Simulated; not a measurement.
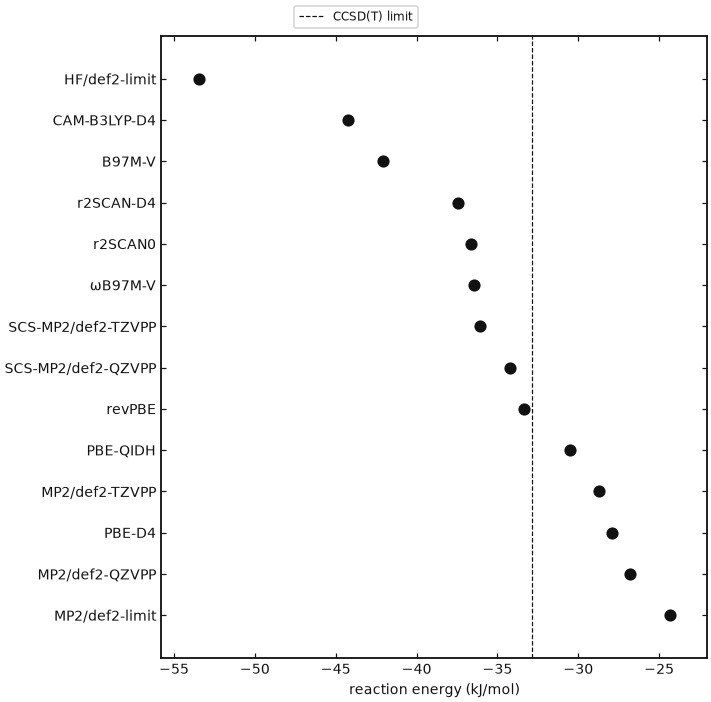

Electronic reaction energy of C₂H₇ClSSi (C[Si](C)(S)Cl) + HF (F) → C₂H₇FSSi (C[Si](C)(F)S) + HCl (Cl) (SMILES in brackets) at several levels (functionals in def2-TZVPP unless a basis is named), isolated molecules at PBE0-D4 triple-zeta geometries, minima by their frequencies, no zero-point or thermal terms. The line is frozen-core CCSD(T) at the basis limit (MP2 extrapolated from triple and quadruple zeta, plus CCSD(T) less MP2 in a smaller set). PBE-QIDH holds a correlation term that converges slowly with the basis, so part of the distance to the limit is basis error. No dispersion term is added to r2SCAN0, revPBE and PBE-QIDH. The distance of SCS-MP2/def2-TZVPP, SCS-MP2/def2-QZVPP, MP2/def2-TZVPP and MP2/def2-QZVPP to the limit includes basis error. The limit lies 4.3 kJ/mol from CCSD(T)/def2-TZVPP, so the line itself is uncertain by a part of that.

Q: What do zero-point energy and temperature add?

A: Zero-point change −5.0 kJ/mol; at 298.15 K and 1 bar the CCSD(T) limit plus thermal terms gives an enthalpy of reaction of −38.3 and a free energy of −40.8 kJ/mol (harmonic PBE0-D4 modes, ideal gas).

Q: Give the values.

A:
| level | kJ/mol | less CCSD(T) limit |
| --- | --- | --- |
| HF/def2-limit | −53.5 | −20.6 |
| CAM-B3LYP-D4 | −44.3 | −11.4 |
| B97M-V | −42.1 | −9.2 |
| r2SCAN-D4 | −37.4 | −4.6 |
| r2SCAN0 | −36.7 | −3.8 |
| ωB97M-V | −36.4 | −3.6 |
| SCS-MP2/def2-TZVPP | −36.1 | −3.2 |
| SCS-MP2/def2-QZVPP | −34.2 | −1.4 |
| revPBE | −33.4 | −0.5 |
| PBE-QIDH | −30.5 | 2.4 |
| MP2/def2-TZVPP | −28.7 | 4.2 |
| PBE-D4 | −27.9 | 5.0 |
| MP2/def2-QZVPP | −26.8 | 6.1 |
| MP2/def2-limit | −24.4 | 8.5 |
| CCSD(T) limit | −32.9 | 0.0 |
